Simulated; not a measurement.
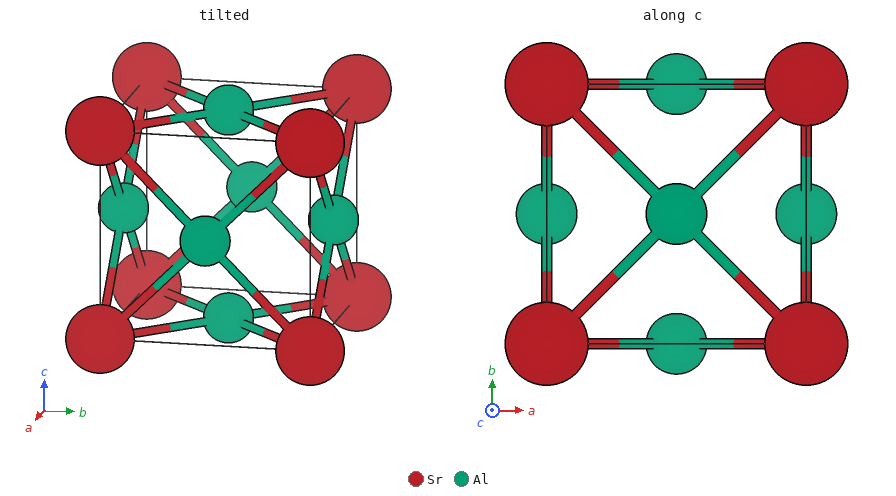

Structure drawing (ball-and-stick), viewed slightly off an axis and along the c axis. The edges of the conventional unit cell are marked.

SrAl3, Cu₃Au (L1₂) type, space group Pm-3m (No. 221), a = 4.474 Å, b = 4.474 Å, c = 4.474 Å, α = 90.00°, β = 90.00°, γ = 90.00°. Origin of the cell: a structure type filled with these elements by a generator (whether the compound takes this form wasn't checked). Earlier steps of the study, as a rule a relaxation of our own, may have changed the cell and positions, so they can lie some per cent off the listed ones. It was run through an electronic-structure code as a DFT input.

This one geometry was computed with an electronic-structure code (DFT, plane waves, PAW) at five levels of theory: PBE, PBE with spin-orbit coupling, r2SCAN, PBEsol and LDA.

Which level gives the highest pressure at this volume, and what does that say about its equilibrium volume?

Highest: PBE (0.0 GPa), PBE with spin-orbit coupling (0.0 GPa) and r2SCAN (-0.4 GPa), which points to the largest equilibrium volume. Lowest, with the smallest volume: LDA (-3.1 GPa). Levels within 0.5 GPa of each other can't be told apart.

How does the band gap change with the level of theory?

All levels give a metal.

Collect the results in a table.

| level | cutoff (eV) | k-mesh of the run's cell | gap (eV) | pressure (GPa) |
| --- | --- | --- | --- | --- |
| PBE | 420 | 8×8×8 | metal | 0.0 |
| PBE with spin-orbit coupling | 420 | 8×8×8 | metal | 0.0 |
| r2SCAN | 500 | 8×8×8 | metal | -0.4 |
| PBEsol | 420 | 8×8×8 | metal | -1.8 |
| LDA | 420 | 8×8×8 | metal | -3.1 |

Gaps are taken on the k-mesh, the band path or extra points of each run.

Wall-clock times with 4 atoms in the input: LDA single point, 3 s; PBEsol single point, 3 s; r2SCAN single point, 9.7 s; PBE single point with spin-orbit coupling, 21 s; PBE single point, 23 s. They ran on 2 threads of Arm Neoverse N1. Launch command: `dft run input.yaml --threads 2 --pin off --max-ram 2662MiB --backend cpu --events-out ev --progress --plain --runs-dir out`. Each time covers all that its run computed. The hosts were shared with other jobs. The program was a development build.
